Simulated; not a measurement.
**Single-point calculation of Na3F**

System: Na3F.
Method: rPW86-PBE/aug-cc-pVDZ, RKS, dispersion D3(BJ).

The geometry comes from this level: GFN2-xTB.

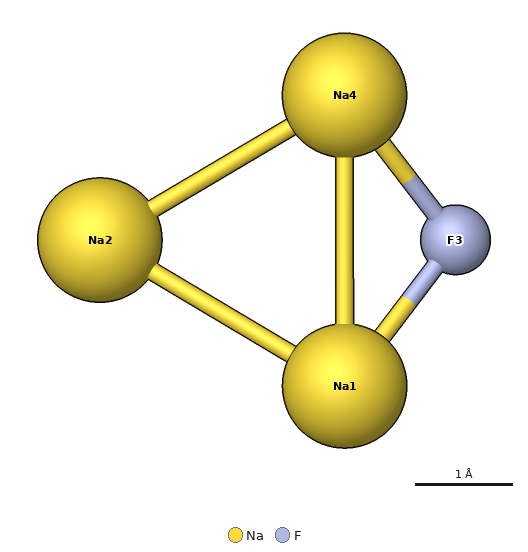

The structure as given in the input (ball-and-stick view, seen on its broad side; atoms are numbered from 1 in the order of the input). Sticks mark near contacts.

The input
```yaml
crystal:
  periodic: [false, false, false]
  atoms:
    - symbol: Na
      position_ang: [-0.380740, -0.503600, -1.439130]
    - symbol: Na
      position_ang: [-0.932630, -1.477080, 1.335540]
    - symbol: F
      position_ang: [0.223690, 1.296520, -0.798500]
    - symbol: Na
      position_ang: [1.089680, 0.684160, 0.902080]
basis:
  gaussian: {orbitals: aug-cc-pVDZ}
hamiltonian: {xc: {name: rPW86-PBE}, dispersion: d3bj}
```

Run on 1 thread of Intel Xeon @ 2.50GHz (Skylake/Cascade Lake), 189 GiB of memory available, shared host.

Run as:
```bash
dft run in.yaml --threads 1 --pin off --max-ram 2610MiB --events-out events.jsonl --progress --plain --runs-dir runs
```

The program's output
```
Functional definition: rPW86-PBE
  name "rPW86-PBE"
  exchange = rpw86_x
  correlation = pbe_c
1107 factors; their error is unknown
mean field evaluation 1: about -15984.2052 eV, gradient 5.3e1 eV
mean field evaluation 2: about -15662.6698 eV, gradient 1.7e2 eV
mean field evaluation 4: about -15988.3872 eV, gradient 2.1e1 eV
mean field evaluation 8: about -15989.7303 eV, gradient 1.2e-1 eV
mean field evaluation 16: about -15989.5974 eV, gradient 2.1e-4 eV
mean field -15989.59736492 eV, -587.6068650223 hartree, gradient 3.2e-5 eV, S^2 0.000000; 0 other end points of the search recorded, 0 dependent functions left out
reference -15989.59749873 eV, -587.6068699397 hartree; 21, 21 occupied and 83, 83 virtual orbitals, 1107 factors
Total energy: -15989.66549597 eV, -587.6093687925 hartree
```

Key numbers

- outcome: converged
- total energy: −587.609369 hartree
- SCF energy: −587.606870 hartree
- dispersion energy: −0.002499 hartree
- basis functions: 104
- SCF solution under orbital rotations: stable
- wall time: 20 s
- peak memory: 0.25 GiB
